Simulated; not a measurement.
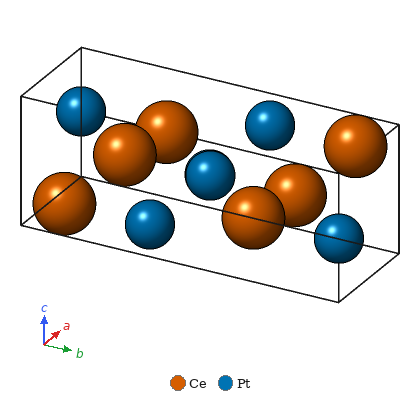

CePt, space group Cmcm (No. 63), a = 3.794 Å, b = 10.924 Å, c = 4.343 Å, α = 90.00°, β = 90.00°, γ = 90.00°. Origin: the geometry relaxed with DFT PBEsol, scalar-relativistic, plane waves, PAW. Forms under 0.4 % of the area are left out.

Which faces does the BFDH rule predict for this crystal?

Answer. The forms computed, by share of the surface:

```json
{"form": "{020}", "faces": "2", "d (Å)": "5.462", "share of area (%)": "32.7"}
{"form": "{021}", "faces": "4", "d (Å)": "3.399", "share of area (%)": "28.7"}
{"form": "{110}", "faces": "4", "d (Å)": "3.584", "share of area (%)": "27.4"}
{"form": "{111}", "faces": "8", "d (Å)": "2.764", "share of area (%)": "11.2"}
```

Widths along a, b and c stand as 1.00 : 0.62 : 1.27.

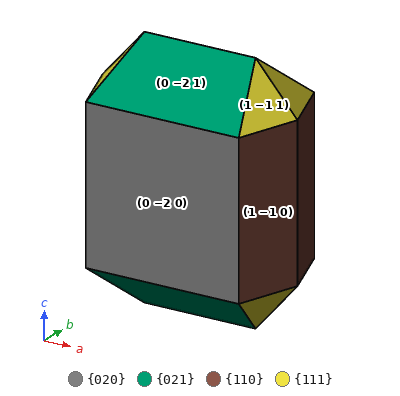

The computed shape, faces indexed. The rule is geometric and ignores bonding and growth conditions.

Timing: the PBEsol cell relaxation behind this (4 atoms in its input) needed 5.1 min (wall time) on 4 threads (processor not recorded). The program was a development build.
